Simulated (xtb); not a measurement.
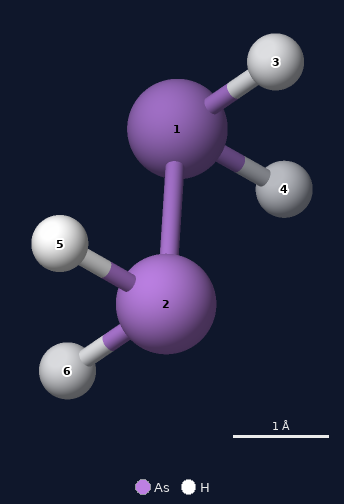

**Figure 1.** The structure as given in the input (ball-and-stick view, seen at a tilt; atoms are numbered from 1 in the order of the input). Bond lengths as drawn: As–As 2.39 Å and As–H 1.51 Å.

# Run report: As2H4, energy and gradient calculation

System: As2H4, multiplicity 3.
Method: GFN0-xTB (xtb 6.7.1).

The geometry is that of the parent species in another charge or spin state. The geometry comes from this level: GFN2-xTB.

**Input (struc.xyz)**
```
6
As2H4
As    -0.081870    -0.772310    -0.905240
As     0.082170     0.774920     0.903340
H     -1.249620    -1.487460    -0.270700
H     -1.064440     0.101290    -1.646510
H      1.059290    -0.101800     1.647560
H      1.254460     1.485360     0.271550
```

**File xtb.inp**
```
$chrg 0
$spin 2
$end
```

Machine: 1 thread of Intel Xeon (Sapphire Rapids), 192 GiB of memory available, shared host.

Run as:
```bash
xtb struc.xyz --gfn 0 --grad --input xtb.inp > struc.out
```

**The program's output**
```
* xtb version 6.7.1
   ID    Z sym.   atoms
    1   33 As     1, 2
    2    1 H      3-6

           -------------------------------------------------
          |                Calculation Setup                |
           -------------------------------------------------

          program call               : xtb struc.xyz --gfn 0 --grad --input xtb.inp
          coordinate file            : struc.xyz
          omp threads                :                     1

           -------------------------------------------------
          |                 G F N 0 - x T B                 |
           -------------------------------------------------

      * Hamiltonian:
        H0-scaling (s, p, d)           2.000000    2.486800    2.270000
        zeta-weighting                 1.000000
      * Dispersion:
        s8                             2.850000
        a1                             0.800000
        a2                             4.600000
        s9                             0.000000
      * Repulsion:
        kExp                           1.500000
        rExp                           1.000000
      * Coulomb:
        alpha                          0.000000
        third order                    atomic
        anisotropic                    false
      * Polar bond correction:
        rad-shift                      0.053700
        strength                      -0.012900
        en-exp                         3.484700
        en-scale                       0.509700

          ...................................................
          :                      SETUP                      :
          :.................................................:
          :  # basis functions                  28          :
          :  # atomic orbitals                  26          :
          :  # shells                           14          :
          :  # electrons                        14          :
          :  electronic temp.          300.0000000     K    :
          :  accuracy                    1.0000000          :
          :  -> integral cutoff          0.2500000E+02      :
          :  -> integral neglect         0.1000000E-07      :
          ...................................................
  Checking positiv definite overlap ...  done.

         #    Occupation            Energy/Eh            Energy/eV
      -------------------------------------------------------------
         1        2.0000           -0.6351162             -17.2824
         2        2.0000           -0.6289930             -17.1158
         3        2.0000           -0.4982670             -13.5585
         4        2.0000           -0.4861548             -13.2289
         5        2.0000           -0.4690990             -12.7648
         6        2.0000           -0.4667449             -12.7008
         7        1.0000           -0.4052012             -11.0261
         8        0.9791           -0.2478112              -6.7433 (HOMO)
         9        0.0209           -0.2405040              -6.5444 (LUMO)
        10                         -0.2184174              -5.9434
        11                         -0.1347356              -3.6663
        12                         -0.1048402              -2.8528
        13                         -0.0993927              -2.7046
       ...                                ...                  ...
        26                          1.6020748              43.5947
      -------------------------------------------------------------
                  HL-Gap            0.0073072 Eh            0.1988 eV
             Fermi-level            0.0000000 Eh            0.0000 eV

 EHT (total)                   0 d,  0 h,  0 min,  0.002 sec
 EHT setup                      ...        0 min,  0.000 sec (  2.312%)
 Coordination number            ...        0 min,  0.000 sec (  1.491%)
 EEQ model density              ...        0 min,  0.000 sec (  1.112%)
 D4 Dispersion                  ...        0 min,  0.000 sec (  4.278%)
 Integral evaluation            ...        0 min,  0.000 sec ( 22.659%)
 Cholesky factorization         ...        0 min,  0.000 sec (  1.219%)
 Zeroth order Hamiltonian       ...        0 min,  0.000 sec ( 11.986%)
 Gradient calculation           ...        0 min,  0.001 sec ( 48.540%)

         :::::::::::::::::::::::::::::::::::::::::::::::::::::
         ::                     SUMMARY                     ::
         :::::::::::::::::::::::::::::::::::::::::::::::::::::
         :: total energy              -6.999738543197 Eh    ::
         :: gradient norm              0.112750477896 Eh/a0 ::
         :: HOMO-LUMO gap              0.198838775553 eV    ::
         ::.................................................::
         :: H0 energy                 -7.021802448068 Eh    ::
         :: repulsion energy           0.026760997734 Eh    ::
         :: electrostat energy        -0.003604991555 Eh    ::
         :: -> Gsolv                   0.000000000000 Eh    ::
         ::    -> Gsasa                0.000000000000 Eh    ::
         ::    -> Gshift               0.000000000000 Eh    ::
         :: dispersion energy         -0.001092101308 Eh    ::
         :: short-range corr.          0.000000000000 Eh    ::
         :: add. restraining           0.000000000000 Eh    ::
         :: total charge               0.000000000000 e     ::
         :::::::::::::::::::::::::::::::::::::::::::::::::::::

           -------------------------------------------------
          |                Property Printout                |
           -------------------------------------------------

    * Orbital Energies and Occupations

         #    Occupation            Energy/Eh            Energy/eV
      -------------------------------------------------------------
         1        2.0000           -0.6351162             -17.2824
         2        2.0000           -0.6289930             -17.1158
         3        2.0000           -0.4982670             -13.5585
         4        2.0000           -0.4861548             -13.2289
         5        2.0000           -0.4690990             -12.7648
         6        2.0000           -0.4667449             -12.7008
         7        1.0000           -0.4052012             -11.0261
         8        0.9791           -0.2478112              -6.7433 (HOMO)
         9        0.0209           -0.2405040              -6.5444 (LUMO)
        10                         -0.2184174              -5.9434
        11                         -0.1347356              -3.6663
        12                         -0.1048402              -2.8528
        13                         -0.0993927              -2.7046
        14                         -0.0968036              -2.6342
        15                         -0.0406024              -1.1048
        16                         -0.0086607              -0.2357
        17                         -0.0009403              -0.0256
        18                          0.0223275               0.6076
        19                          0.0339713               0.9244
       ...                                ...                  ...
        26                          1.6020748              43.5947
      -------------------------------------------------------------
                  HL-Gap            0.0073072 Eh            0.1988 eV
             Fermi-level            0.0000000 Eh            0.0000 eV

     #   Z          covCN         q      C6AA      α(0)
     1  33 As       2.913    -0.079   239.194    28.101
     2  33 As       2.913    -0.079   239.194    28.101
     3   1 H        0.971     0.040     2.448     2.445
     4   1 H        0.971     0.040     2.448     2.445
     5   1 H        0.971     0.040     2.448     2.445
     6   1 H        0.971     0.040     2.448     2.445

 Mol. C6AA /au·bohr⁶  :       1379.764303
 Mol. C8AA /au·bohr⁸  :      85878.401376
 Mol. α(0) /au        :         65.983492

Wiberg/Mayer (AO) data.
largest (>0.10) Wiberg bond orders for each atom

 ---------------------------------------------------------------------------
     #   Z sym  total        # sym  WBO       # sym  WBO       # sym  WBO
 ---------------------------------------------------------------------------
     1  33 As   2.744 --     3 H    0.926     4 H    0.926     2 As   0.800
     2  33 As   2.744 --     5 H    0.927     6 H    0.926     1 As   0.800
     3   1 H    0.972 --     1 As   0.926
     4   1 H    0.972 --     1 As   0.926
     5   1 H    0.972 --     2 As   0.927
     6   1 H    0.972 --     2 As   0.926
 ---------------------------------------------------------------------------

Topologies differ in total number of bonds
Writing topology from bond orders to xtbtopo.mol

 dipole moment from electron density (au)
     X       Y       Z
   0.0001   0.0003  -0.0004  total (Debye):    0.001

           -------------------------------------------------
          | TOTAL ENERGY               -6.999738543197 Eh   |
          | GRADIENT NORM               0.112750477896 Eh/α |
          | HOMO-LUMO GAP               0.198838775553 eV   |
           -------------------------------------------------

------------------------------------------------------------------------
------------------------------------------------------------------------
 total:
 *  cpu-time:     0 d,  0 h,  0 min,  0.012 sec
 * ratio c/w:     0.957 speedup
 SCF:
 *  cpu-time:     0 d,  0 h,  0 min,  0.002 sec
 * ratio c/w:     0.989 speedup
```

**Standard error**
```
normal termination of xtb
```

**Summary**

```json
{"quantity": "outcome", "value": "converged"}
{"quantity": "electrons treated", "value": "14"}
{"quantity": "total energy", "value": "−6.999739 hartree"}
{"quantity": "dispersion energy", "value": "−0.001092 hartree"}
{"quantity": "basis functions", "value": "28"}
{"quantity": "largest force", "value": "4.051 eV/Å"}
{"quantity": "dipole moment", "value": "0.00 D"}
{"quantity": "peak memory", "value": "0.072 GiB"}
```
